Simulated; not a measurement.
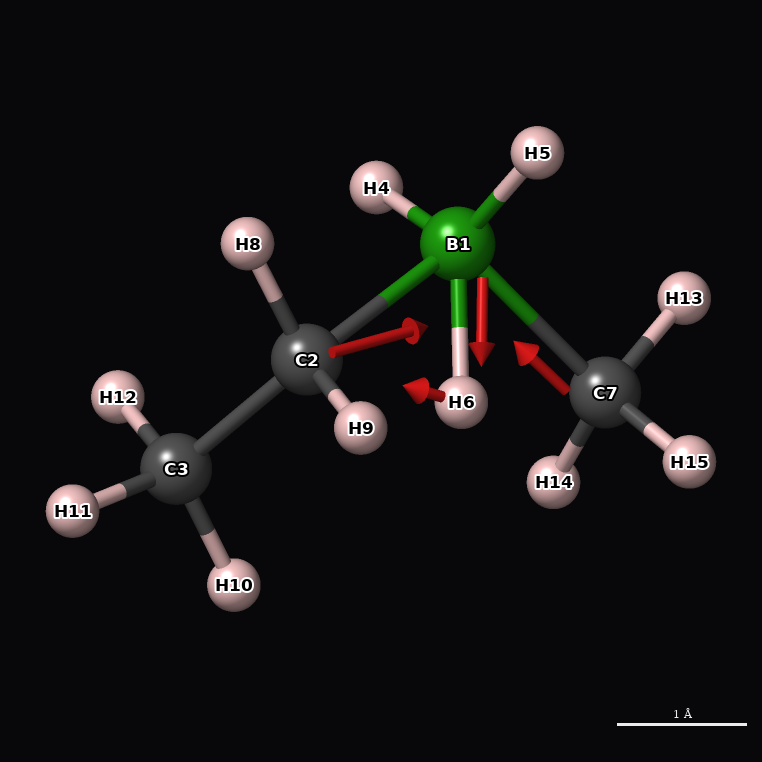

Arrows show the forces on the atoms, 3 Å of arrow for 1 eV/Å; forces under a tenth of the largest aren't drawn. Level of theory: PBE0-D4/def2-SVP.

> On which atom is the force largest, and how large is it?

On C2: 0.33 eV/Å.

> Along which bond is the force strongest?

B1–C2, now 1.785 Å: the forces pull its atoms together, so a first step downhill shortens it.

The PBE0-D4/def2-SVP run behind this (15 atoms in its input) took 94 s of wall time on 4 threads of Arm Neoverse V1. The host was shared, and the program was a development build.
